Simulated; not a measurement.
## Molecular dynamics of AgH$_{8}$O$_{4}$F (part 1 of 5)

- system: AgH$_{8}$O$_{4}$F (disordered cell, 14 atoms in the cell)
- method: DFT LDA, scalar-relativistic, plane waves, PAW, no spin polarisation

It belongs to a series of runs on one base structure; here: dynamics from the start. Figures and captions count atoms from 1; the log counts them from 0 in places.

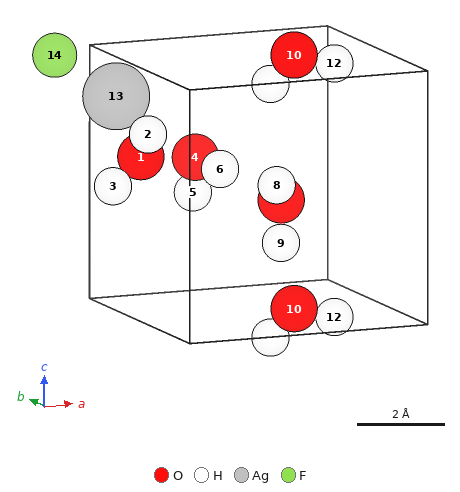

Figure 1. The structure as given in the input (spheres-only view of the cell of the calculation, seen slightly off an axis; atoms are numbered from 1 in the order of the input).

### Input
```yaml
crystal:
  lattice:
    - [5.973961, 0.0, 0.0]
    - [0.0, 5.973961, 0.0]
    - [0.0, 0.0, 5.973961]
  atoms:
    - { symbol: O, position: [1.02836558, 0.55538674, 0.63650909] }
    - { symbol: H, position: [1.00554314, 0.42959567, 0.7478375] }
    - { symbol: H, position: [0.89993347, 0.52810422, 0.53403229] }
    - { symbol: O, position: [0.40125241, 0.89704676, 0.54538019] }
    - { symbol: H, position: [0.416886, 0.95922986, 0.39468423] }
    - { symbol: H, position: [0.43732075, 0.73633981, 0.52481593] }
    - { symbol: O, position: [0.57464384, 0.45259643, 0.44329507] }
    - { symbol: H, position: [0.50461544, 0.33124241, 0.52782703] }
    - { symbol: H, position: [0.55094694, 0.398605, 0.28498159] }
    - { symbol: O, position: [0.543787, 0.2499979, 1.05274797] }
    - { symbol: H, position: [0.48027003, 0.33527668, 0.92825618] }
    - { symbol: H, position: [0.70786719, 0.23772903, 1.00948699] }
    - { symbol: Ag, position: [0.08204205, 0.92909486, -0.19613259] }
    - { symbol: F, position: [0.95546145, 0.24172323, 0.91965383] }
basis:
  ecutwfc: 420.0
kpoints:
  mp_grid: { grid: [1, 1, 1] }
hamiltonian:
  xc: lda
scf:
  occupations: { method: fermi_dirac, width: 0.02 }
  lower_state_search: "off"
md:
  timestep: 0.5
  n_steps: 300
  ensemble: nvt_langevin
  temperature: 400.0
  initial_velocities: maxwell_boltzmann
  seed: 629457
  friction: 0.02
```

Launch command:
```bash
dft run input.yaml --threads 1 --pin off --max-ram 3072MiB --backend cpu --events-out ev --progress --plain --runs-dir out
```

### What the program printed
```
Warning: md: disabling space-group detection — thermal motion breaks the input geometry's symmetry, so no spatial operation reduces the k-mesh or symmetrises the density; time reversal is kept, so that k and −k are solved as one point where they differ and the mesh holds both, and exact exchange and, on two spinor components, a DFT+U term hold to it where the run has them: on two components no moment then forms, and a state that bears one, which a typed moment (crystal.atoms[].spin; refused beside efield: under a hybrid functional) reaches, can lie lower, under hf by electronvolts; crystal.symmetry.detect: false (a key that needs symmetry detection or time reversal refuses this as the deck is read) with time_reversal: false beside it drops time reversal too
Engine: dft, x86_64-unknown-linux-gnu
Pseudopotentials: kind: paw
Pseudopotential: O, paw, valence charge 6, recommended cutoff 420 eV (normal), O.paw
Pseudopotential: H, paw, valence charge 1, recommended cutoff 420 eV (normal), H.paw
Pseudopotential: Ag, paw, valence charge 19, recommended cutoff 420 eV (normal), Ag.paw
Pseudopotential: F, paw, valence charge 7, recommended cutoff 420 eV (normal), F.paw
Functional definition: SPW92
  exchange = slater_x
  correlation = pw_c
Crystal: 14 atoms, lattice volume = 213.200 Å³
Basis set: ecut = 420 eV, 4139 PW (Γ)
Bands: 43, of which v1, the nominal top of the filled ones, is band 29 counted from 1 (28 counted from 0)
Symmetry: 1 space group operations
k-points: 1
Non-local potential: O, projectors of the file, l = 0: 2, l = 1: 2, l = 2: 1
Non-local potential: H, projectors of the file, l = 0: 2, l = 1: 1
Non-local potential: Ag, projectors of the file, l = 0: 3, l = 1: 2, l = 2: 2, l = 3: 1
Non-local potential: F, projectors of the file, l = 0: 2, l = 1: 2, l = 2: 1
PAW form: soft (Blöchl's): semilocal exchange-correlation on the pseudo side does not see the compensation charge
PAW frozen core: O, regenerated for the run's functional, and the local potential with it (the file was generated under x = pbe(κ = 0.804, μ = 0.2195149727645171), c = pbe(β = 0.06672455060314922))
PAW frozen core: Ag, regenerated for the run's functional, and the local potential with it (the file was generated under x = pbe(κ = 0.804, μ = 0.2195149727645171), c = pbe(β = 0.06672455060314922))
PAW frozen core: F, regenerated for the run's functional, and the local potential with it (the file was generated under x = pbe(κ = 0.804, μ = 0.2195149727645171), c = pbe(β = 0.06672455060314922))
PAW one-centre angular grid: O, 110 points (default); XC on 64 Gauss nodes
PAW one-centre angular grid: H, 110 points (default); XC on 64 Gauss nodes
PAW one-centre angular grid: Ag, 590 points (default); XC on 64 Gauss nodes
PAW one-centre angular grid: F, 110 points (default); XC on 64 Gauss nodes
Initial density: superposition of atomic densities (neutral atoms: chi_scale 0, normalization atom), corrected by the library's trained network
Initial wavefunctions: pseudopotential atomic-orbital guess
Functional: x = slater, c = lda
SCF iter   1: F=—  HF=-10596.888373 eV  |F-HF|=—  |Δ(HF+E_count)|=         —  Δρ=7.69e-3  dr2=8.33e-2  ethr=1.77e-3  ⟨swp⟩=7.0  Hψ=215  notcnv=0  defer=1
preconditioner: auto → Resta (q_TF=auto, 2.196 Å⁻¹)  ε∞=2.5  [insulator: Δε(μ)=2.652 eV  Ē_g=14.542 eV  σ=0.020 eV  W_gap=1.00  n_scr=32 (ndim 8)  ℏωp=18.0 eV  f_vac=0.404  D(μ)=0.00/eV (n_scr^D=0)  ε∞_Penn≈2.5]
SCF iter   2: F=—  HF=-10596.866648 eV  |F-HF|=—  |Δ(HF+E_count)|=   2.17e-2  Δρ=3.25e-3  dr2=1.18e-2  ethr=1.44e-4  ⟨swp⟩=3.0  Hψ=87  notcnv=0  defer=7
SCF iter   3: F=—  HF=-10596.864138 eV  |F-HF|=—  |Δ(HF+E_count)|=   2.51e-3  Δρ=1.48e-3  dr2=3.11e-3  ethr=2.03e-5  ⟨swp⟩=2.0  Hψ=60  notcnv=0  defer=7
SCF iter   4: F=—  HF=-10596.863759 eV  |F-HF|=—  |Δ(HF+E_count)|=   3.79e-4  Δρ=3.80e-4  dr2=2.43e-4  ethr=5.36e-6  ⟨swp⟩=2.0  Hψ=63  notcnv=0  defer=7
SCF iter   5: F=—  HF=-10596.863778 eV  |F-HF|=—  |Δ(HF+E_count)|=   1.94e-5  Δρ=2.05e-4  dr2=7.31e-5  ethr=4.19e-7  ⟨swp⟩=2.0  Hψ=61  notcnv=0  defer=7
SCF iter   6: F=—  HF=-10596.863784 eV  |F-HF|=—  |Δ(HF+E_count)|=   6.04e-6  Δρ=7.64e-5  dr2=1.27e-5  ethr=1.26e-7  ⟨swp⟩=3.0  Hψ=65  notcnv=0  defer=7
SCF iter   7: F=—  HF=-10596.863741 eV  |F-HF|=—  |Δ(HF+E_count)|=   4.28e-5  Δρ=2.94e-5  dr2=1.67e-6  ethr=2.19e-8  ⟨swp⟩=2.0  Hψ=56  notcnv=0  defer=7
SCF iter   8: F=—  HF=-10596.863742 eV  |F-HF|=—  |Δ(HF+E_count)|=   2.86e-7  Δρ=7.63e-6  dr2=1.10e-7  ethr=2.88e-9  ⟨swp⟩=2.0  Hψ=61  notcnv=0  defer=7
SCF iter   9: F=-10596.863742 eV  HF=-10596.863742 eV  |F-HF|=4.03e-9  |Δ(HF+E_count)|=   1.12e-7  Δρ=2.22e-6  dr2=8.67e-9  ethr=2.41e-11  ⟨swp⟩=3.0  Hψ=161  notcnv=0
SCF 1 converged in 9 iterations: F = -10596.863742 eV  dr2 = 8.67e-9
  greatest PAW one-centre occupation: 1.002 electrons in one spin orbital (limit 2), on the Ag atom at site 12 (counted from 0), in its partial waves of l = 0
md step     0: t =     0.00 fs  T =   371.4 K  F+E_penalty+E_count = -10596.86374178 eV  E_kin = 0.672152 eV  (9 SCF iters)
Initial density: handed on by an earlier stage of this run
Initial wavefunctions: those handed on with the density
iter 1 solved again at ethr=5.11e-6 eV; its pass at ethr=3.10e-3 eV (dr2=2.96e-3 eV) is discarded
SCF iter   1: F=—  HF=-10596.854251 eV  |F-HF|=—  |Δ(HF+E_count)|=         —  Δρ=1.83e-3  dr2=2.92e-3  ethr=5.11e-6  ⟨swp⟩=4.0  Hψ=216  notcnv=0
preconditioner: auto → Resta (q_TF=auto, 2.196 Å⁻¹)  ε∞=2.5  [insulator: Δε(μ)=2.776 eV  Ē_g=14.615 eV  σ=0.020 eV  W_gap=1.00  n_scr=32 (ndim 8)  ℏωp=18.0 eV  f_vac=0.404  D(μ)=0.00/eV (n_scr^D=0)  ε∞_Penn≈2.5]
SCF iter   2: F=—  HF=-10596.853759 eV  |F-HF|=—  |Δ(HF+E_count)|=   4.92e-4  Δρ=8.83e-4  dr2=6.28e-4  ethr=5.03e-6  ⟨swp⟩=2.0  Hψ=58  notcnv=0
SCF iter   3: F=—  HF=-10596.853730 eV  |F-HF|=—  |Δ(HF+E_count)|=   2.84e-5  Δρ=3.51e-4  dr2=1.67e-4  ethr=1.08e-6  ⟨swp⟩=2.0  Hψ=62  notcnv=0
SCF iter   4: F=—  HF=-10596.853712 eV  |F-HF|=—  |Δ(HF+E_count)|=   1.87e-5  Δρ=7.29e-5  dr2=1.33e-5  ethr=2.87e-7  ⟨swp⟩=2.0  Hψ=64  notcnv=0
SCF iter   5: F=—  HF=-10596.853654 eV  |F-HF|=—  |Δ(HF+E_count)|=   5.71e-5  Δρ=6.72e-5  dr2=7.04e-6  ethr=2.29e-8  ⟨swp⟩=2.0  Hψ=68  notcnv=0
SCF iter   6: F=—  HF=-10596.853654 eV  |F-HF|=—  |Δ(HF+E_count)|=   5.51e-7  Δρ=1.24e-5  dr2=3.30e-7  ethr=1.21e-8  ⟨swp⟩=2.0  Hψ=68  notcnv=0
SCF iter   7: F=—  HF=-10596.853654 eV  |F-HF|=—  |Δ(HF+E_count)|=   4.22e-7  Δρ=6.85e-6  dr2=7.66e-8  ethr=5.69e-10  ⟨swp⟩=2.0  Hψ=64  notcnv=0
SCF iter   8: F=-10596.853654 eV  HF=-10596.853654 eV  |F-HF|=1.47e-8  |Δ(HF+E_count)|=   1.18e-8  Δρ=1.72e-6  dr2=6.86e-9  ethr=2.41e-11  ⟨swp⟩=3.0  Hψ=165  notcnv=0
SCF 2 converged in 8 iterations: F = -10596.853654 eV  dr2 = 6.86e-9
md step     1: t =     0.50 fs  T =   333.2 K  F+E_penalty+E_count = -10596.85365434 eV  E_kin = 0.602928 eV  (8 SCF iters)
[... from here on the SCF iterations and repeated set-up lines of each step are left out, up to the last step ...]
md step     2: t =     1.00 fs  T =   317.3 K  F+E_penalty+E_count = -10596.82822698 eV  E_kin = 0.574179 eV  (8 SCF iters)
md step     3: t =     1.50 fs  T =   315.1 K  F+E_penalty+E_count = -10596.79316079 eV  E_kin = 0.570240 eV  (8 SCF iters)
md step     4: t =     2.00 fs  T =   266.1 K  F+E_penalty+E_count = -10596.75507570 eV  E_kin = 0.481630 eV  (8 SCF iters)
md step     5: t =     2.50 fs  T =   249.7 K  F+E_penalty+E_count = -10596.72042610 eV  E_kin = 0.451808 eV  (6 SCF iters)
md step     6: t =     3.00 fs  T =   233.7 K  F+E_penalty+E_count = -10596.69623293 eV  E_kin = 0.422985 eV  (6 SCF iters)
md step     7: t =     3.50 fs  T =   242.1 K  F+E_penalty+E_count = -10596.68211741 eV  E_kin = 0.438101 eV  (6 SCF iters)
md step     8: t =     4.00 fs  T =   274.3 K  F+E_penalty+E_count = -10596.67200310 eV  E_kin = 0.496398 eV  (6 SCF iters)
md step     9: t =     4.50 fs  T =   262.2 K  F+E_penalty+E_count = -10596.66735593 eV  E_kin = 0.474438 eV  (7 SCF iters)
md step    10: t =     5.00 fs  T =   294.7 K  F+E_penalty+E_count = -10596.66536129 eV  E_kin = 0.533351 eV  (8 SCF iters)
md step    11: t =     5.50 fs  T =   276.5 K  F+E_penalty+E_count = -10596.65715548 eV  E_kin = 0.500384 eV  (6 SCF iters)
md step    12: t =     6.00 fs  T =   274.1 K  F+E_penalty+E_count = -10596.64713971 eV  E_kin = 0.496047 eV  (6 SCF iters)
md step    13: t =     6.50 fs  T =   279.3 K  F+E_penalty+E_count = -10596.63766331 eV  E_kin = 0.505521 eV  (6 SCF iters)
md step    14: t =     7.00 fs  T =   281.6 K  F+E_penalty+E_count = -10596.62911695 eV  E_kin = 0.509679 eV  (7 SCF iters)
md step    15: t =     7.50 fs  T =   268.3 K  F+E_penalty+E_count = -10596.62886141 eV  E_kin = 0.485573 eV  (7 SCF iters)
md step    16: t =     8.00 fs  T =   275.6 K  F+E_penalty+E_count = -10596.63580958 eV  E_kin = 0.498664 eV  (6 SCF iters)
md step    17: t =     8.50 fs  T =   270.7 K  F+E_penalty+E_count = -10596.64755657 eV  E_kin = 0.489933 eV  (6 SCF iters)
md step    18: t =     9.00 fs  T =   272.3 K  F+E_penalty+E_count = -10596.66627667 eV  E_kin = 0.492691 eV  (6 SCF iters)
md step    19: t =     9.50 fs  T =   299.1 K  F+E_penalty+E_count = -10596.69079818 eV  E_kin = 0.541316 eV  (6 SCF iters)
md step    20: t =    10.00 fs  T =   323.0 K  F+E_penalty+E_count = -10596.71797088 eV  E_kin = 0.584437 eV  (8 SCF iters)
md step    21: t =    10.50 fs  T =   341.5 K  F+E_penalty+E_count = -10596.74962835 eV  E_kin = 0.617917 eV  (6 SCF iters)
md step    22: t =    11.00 fs  T =   343.3 K  F+E_penalty+E_count = -10596.78175455 eV  E_kin = 0.621251 eV  (7 SCF iters)
md step    23: t =    11.50 fs  T =   325.2 K  F+E_penalty+E_count = -10596.80165178 eV  E_kin = 0.588525 eV  (6 SCF iters)
md step    24: t =    12.00 fs  T =   312.2 K  F+E_penalty+E_count = -10596.80692363 eV  E_kin = 0.564898 eV  (7 SCF iters)
md step    25: t =    12.50 fs  T =   327.0 K  F+E_penalty+E_count = -10596.80442566 eV  E_kin = 0.591760 eV  (6 SCF iters)
md step    26: t =    13.00 fs  T =   327.0 K  F+E_penalty+E_count = -10596.79865983 eV  E_kin = 0.591839 eV  (6 SCF iters)
md step    27: t =    13.50 fs  T =   314.8 K  F+E_penalty+E_count = -10596.79299063 eV  E_kin = 0.569738 eV  (6 SCF iters)
md step    28: t =    14.00 fs  T =   303.5 K  F+E_penalty+E_count = -10596.79209349 eV  E_kin = 0.549159 eV  (7 SCF iters)
md step    29: t =    14.50 fs  T =   311.9 K  F+E_penalty+E_count = -10596.79911576 eV  E_kin = 0.564504 eV  (6 SCF iters)
md step    30: t =    15.00 fs  T =   329.1 K  F+E_penalty+E_count = -10596.80939111 eV  E_kin = 0.595623 eV  (8 SCF iters)
md step    31: t =    15.50 fs  T =   345.2 K  F+E_penalty+E_count = -10596.81639914 eV  E_kin = 0.624647 eV  (7 SCF iters)
md step    32: t =    16.00 fs  T =   325.1 K  F+E_penalty+E_count = -10596.81400375 eV  E_kin = 0.588261 eV  (6 SCF iters)
md step    33: t =    16.50 fs  T =   334.3 K  F+E_penalty+E_count = -10596.80561341 eV  E_kin = 0.604995 eV  (5 SCF iters)
md step    34: t =    17.00 fs  T =   335.3 K  F+E_penalty+E_count = -10596.80044952 eV  E_kin = 0.606692 eV  (6 SCF iters)
md step    35: t =    17.50 fs  T =   374.0 K  F+E_penalty+E_count = -10596.80499167 eV  E_kin = 0.676796 eV  (6 SCF iters)
md step    36: t =    18.00 fs  T =   363.7 K  F+E_penalty+E_count = -10596.81682033 eV  E_kin = 0.658211 eV  (6 SCF iters)
md step    37: t =    18.50 fs  T =   395.6 K  F+E_penalty+E_count = -10596.83537950 eV  E_kin = 0.715890 eV  (6 SCF iters)
md step    38: t =    19.00 fs  T =   373.9 K  F+E_penalty+E_count = -10596.85712536 eV  E_kin = 0.676631 eV  (6 SCF iters)
md step    39: t =    19.50 fs  T =   392.2 K  F+E_penalty+E_count = -10596.87692949 eV  E_kin = 0.709695 eV  (6 SCF iters)
md step    40: t =    20.00 fs  T =   373.9 K  F+E_penalty+E_count = -10596.88938554 eV  E_kin = 0.676649 eV  (8 SCF iters)
md step    41: t =    20.50 fs  T =   386.7 K  F+E_penalty+E_count = -10596.89261829 eV  E_kin = 0.699699 eV  (6 SCF iters)
md step    42: t =    21.00 fs  T =   388.2 K  F+E_penalty+E_count = -10596.88799379 eV  E_kin = 0.702547 eV  (7 SCF iters)
md step    43: t =    21.50 fs  T =   379.1 K  F+E_penalty+E_count = -10596.87882770 eV  E_kin = 0.686024 eV  (6 SCF iters)
md step    44: t =    22.00 fs  T =   369.5 K  F+E_penalty+E_count = -10596.87155468 eV  E_kin = 0.668672 eV  (6 SCF iters)
md step    45: t =    22.50 fs  T =   374.0 K  F+E_penalty+E_count = -10596.87169181 eV  E_kin = 0.676818 eV  (7 SCF iters)
md step    46: t =    23.00 fs  T =   375.9 K  F+E_penalty+E_count = -10596.87781466 eV  E_kin = 0.680180 eV  (6 SCF iters)
md step    47: t =    23.50 fs  T =   395.7 K  F+E_penalty+E_count = -10596.88597563 eV  E_kin = 0.716042 eV  (6 SCF iters)
md step    48: t =    24.00 fs  T =   391.3 K  F+E_penalty+E_count = -10596.88955593 eV  E_kin = 0.708074 eV  (6 SCF iters)
md step    49: t =    24.50 fs  T =   374.8 K  F+E_penalty+E_count = -10596.88634180 eV  E_kin = 0.678253 eV  (7 SCF iters)
md step    50: t =    25.00 fs  T =   374.6 K  F+E_penalty+E_count = -10596.87218787 eV  E_kin = 0.677890 eV  (8 SCF iters)
md step    51: t =    25.50 fs  T =   366.4 K  F+E_penalty+E_count = -10596.84527760 eV  E_kin = 0.663060 eV  (7 SCF iters)
md step    52: t =    26.00 fs  T =   334.7 K  F+E_penalty+E_count = -10596.81635281 eV  E_kin = 0.605637 eV  (6 SCF iters)
md step    53: t =    26.50 fs  T =   334.1 K  F+E_penalty+E_count = -10596.79456011 eV  E_kin = 0.604538 eV  (6 SCF iters)
md step    54: t =    27.00 fs  T =   308.8 K  F+E_penalty+E_count = -10596.78254002 eV  E_kin = 0.558742 eV  (6 SCF iters)
md step    55: t =    27.50 fs  T =   289.5 K  F+E_penalty+E_count = -10596.78023580 eV  E_kin = 0.523826 eV  (6 SCF iters)
md step    56: t =    28.00 fs  T =   309.0 K  F+E_penalty+E_count = -10596.78736107 eV  E_kin = 0.559190 eV  (6 SCF iters)
md step    57: t =    28.50 fs  T =   330.9 K  F+E_penalty+E_count = -10596.80153707 eV  E_kin = 0.598895 eV  (6 SCF iters)
md step    58: t =    29.00 fs  T =   314.4 K  F+E_penalty+E_count = -10596.81841341 eV  E_kin = 0.568915 eV  (6 SCF iters)
md step    59: t =    29.50 fs  T =   330.3 K  F+E_penalty+E_count = -10596.83445344 eV  E_kin = 0.597764 eV  (6 SCF iters)
md step    60: t =    30.00 fs  T =   330.3 K  F+E_penalty+E_count = -10596.84371823 eV  E_kin = 0.597715 eV  (8 SCF iters)
md step    61: t =    30.50 fs  T =   308.0 K  F+E_penalty+E_count = -10596.84744951 eV  E_kin = 0.557437 eV  (7 SCF iters)
md step    62: t =    31.00 fs  T =   285.3 K  F+E_penalty+E_count = -10596.84768939 eV  E_kin = 0.516242 eV  (6 SCF iters)
md step    63: t =    31.50 fs  T =   302.8 K  F+E_penalty+E_count = -10596.85049026 eV  E_kin = 0.548011 eV  (7 SCF iters)
md step    64: t =    32.00 fs  T =   308.3 K  F+E_penalty+E_count = -10596.86522158 eV  E_kin = 0.557955 eV  (6 SCF iters)
md step    65: t =    32.50 fs  T =   316.5 K  F+E_penalty+E_count = -10596.89177786 eV  E_kin = 0.572738 eV  (7 SCF iters)
md step    66: t =    33.00 fs  T =   360.6 K  F+E_penalty+E_count = -10596.92467137 eV  E_kin = 0.652572 eV  (6 SCF iters)
md step    67: t =    33.50 fs  T =   378.2 K  F+E_penalty+E_count = -10596.95830573 eV  E_kin = 0.684358 eV  (6 SCF iters)
md step    68: t =    34.00 fs  T =   372.5 K  F+E_penalty+E_count = -10596.98354699 eV  E_kin = 0.674124 eV  (6 SCF iters)
md step    69: t =    34.50 fs  T =   385.9 K  F+E_penalty+E_count = -10596.99916166 eV  E_kin = 0.698384 eV  (6 SCF iters)
md step    70: t =    35.00 fs  T =   398.9 K  F+E_penalty+E_count = -10597.00139089 eV  E_kin = 0.721846 eV  (8 SCF iters)
md step    71: t =    35.50 fs  T =   385.2 K  F+E_penalty+E_count = -10596.98837117 eV  E_kin = 0.696997 eV  (6 SCF iters)
md step    72: t =    36.00 fs  T =   385.2 K  F+E_penalty+E_count = -10596.96373366 eV  E_kin = 0.697052 eV  (6 SCF iters)
md step    73: t =    36.50 fs  T =   346.3 K  F+E_penalty+E_count = -10596.93332188 eV  E_kin = 0.626669 eV  (6 SCF iters)
md step    74: t =    37.00 fs  T =   333.0 K  F+E_penalty+E_count = -10596.90633681 eV  E_kin = 0.602634 eV  (6 SCF iters)
md step    75: t =    37.50 fs  T =   337.0 K  F+E_penalty+E_count = -10596.89234607 eV  E_kin = 0.609813 eV  (6 SCF iters)
md step    76: t =    38.00 fs  T =   336.2 K  F+E_penalty+E_count = -10596.88811673 eV  E_kin = 0.608404 eV  (7 SCF iters)
md step    77: t =    38.50 fs  T =   328.0 K  F+E_penalty+E_count = -10596.88603674 eV  E_kin = 0.593586 eV  (6 SCF iters)
SCF 300 converged in 6 iterations: F = -10596.888865 eV  dr2 = 8.92e-9
md step   299: t =   149.50 fs  T =   301.4 K  F+E_penalty+E_count = -10596.88886500 eV  E_kin = 0.545484 eV  (6 SCF iters)
iter 1 solved again at ethr=7.52e-6 eV; its pass at ethr=3.10e-3 eV (dr2=4.36e-3 eV) is discarded
SCF iter   1: F=—  HF=-10596.899534 eV  |F-HF|=—  |Δ(HF+E_count)|=         —  Δρ=2.07e-3  dr2=4.87e-3  ethr=7.52e-6  ⟨swp⟩=4.0  Hψ=239  notcnv=0
preconditioner: auto → Resta (q_TF=auto, 2.196 Å⁻¹)  ε∞=2.5  [insulator: Δε(μ)=2.864 eV  Ē_g=14.685 eV  σ=0.020 eV  W_gap=1.00  n_scr=32 (ndim 8)  ℏωp=18.0 eV  f_vac=0.430  D(μ)=0.00/eV (n_scr^D=0)  ε∞_Penn≈2.5]
SCF iter   2: F=—  HF=-10596.898418 eV  |F-HF|=—  |Δ(HF+E_count)|=   1.12e-3  Δρ=8.59e-4  dr2=5.75e-4  ethr=7.52e-6  ⟨swp⟩=2.0  Hψ=80  notcnv=0
SCF iter   3: F=—  HF=-10596.898337 eV  |F-HF|=—  |Δ(HF+E_count)|=   8.01e-5  Δρ=3.83e-4  dr2=1.34e-4  ethr=9.91e-7  ⟨swp⟩=2.0  Hψ=56  notcnv=0
SCF iter   4: F=—  HF=-10596.898326 eV  |F-HF|=—  |Δ(HF+E_count)|=   1.17e-5  Δρ=6.55e-5  dr2=9.92e-6  ethr=2.30e-7  ⟨swp⟩=2.0  Hψ=58  notcnv=0
SCF iter   5: F=—  HF=-10596.898295 eV  |F-HF|=—  |Δ(HF+E_count)|=   3.09e-5  Δρ=5.51e-5  dr2=4.94e-6  ethr=1.71e-8  ⟨swp⟩=3.0  Hψ=69  notcnv=0
SCF iter   6: F=—  HF=-10596.898295 eV  |F-HF|=—  |Δ(HF+E_count)|=   1.79e-7  Δρ=1.20e-5  dr2=3.83e-7  ethr=8.52e-9  ⟨swp⟩=2.0  Hψ=67  notcnv=0
SCF iter   7: F=—  HF=-10596.898295 eV  |F-HF|=—  |Δ(HF+E_count)|=   2.36e-7  Δρ=7.98e-6  dr2=1.11e-7  ethr=6.61e-10  ⟨swp⟩=2.0  Hψ=67  notcnv=0
SCF iter   8: F=-10596.898295 eV  HF=-10596.898295 eV  |F-HF|=1.22e-8  |Δ(HF+E_count)|=   1.52e-8  Δρ=1.33e-6  dr2=5.14e-9  ethr=2.41e-11  ⟨swp⟩=3.0  Hψ=167  notcnv=0
SCF 301 converged in 8 iterations: F = -10596.898295 eV  dr2 = 5.14e-9
md step   300: t =   150.00 fs  T =   292.7 K  F+E_penalty+E_count = -10596.89829478 eV  E_kin = 0.529599 eV  (8 SCF iters)
```

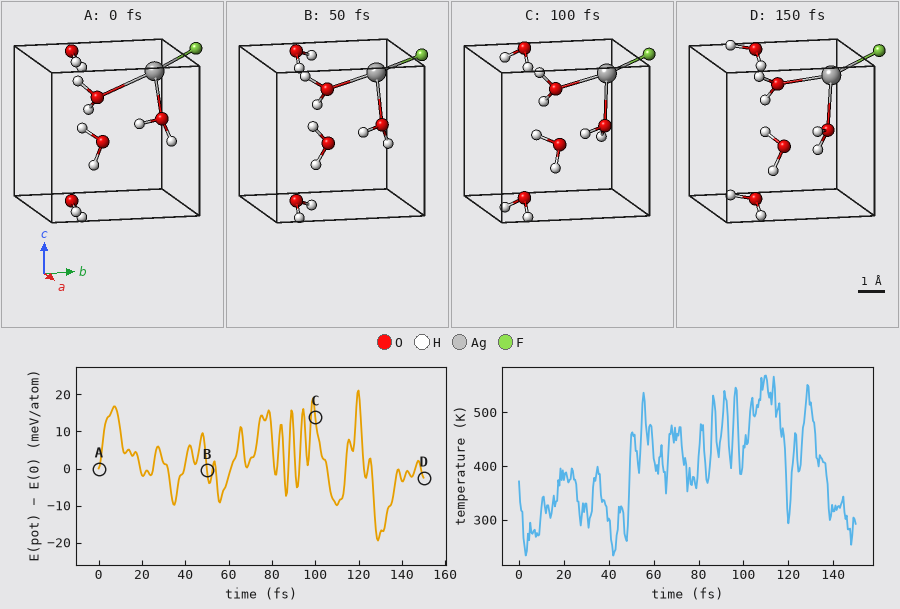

Figure 2. Frames of the molecular dynamics (ball-and-stick, simulation cell, seen slightly off an axis) above the curves, on which the letters mark them. The trajectory kept here has 301 frames over 150 fs. The temperature starts at 371 K, ranges from 234 to 568 K and averages 432 K over the second half. The potential energy ends 2.5 meV/atom below its first value. With the common drift removed, the root-mean-square displacement is 0.74 Å, and H11 has moved furthest (1.72 Å).

Run time: the LDA dynamics run behind this (14 atoms in its input) took 83 s of wall time on one thread of AMD EPYC 9R14 (Zen 4), with a peak memory of 0.37 GiB. The host was shared with other jobs. The program was a development build.
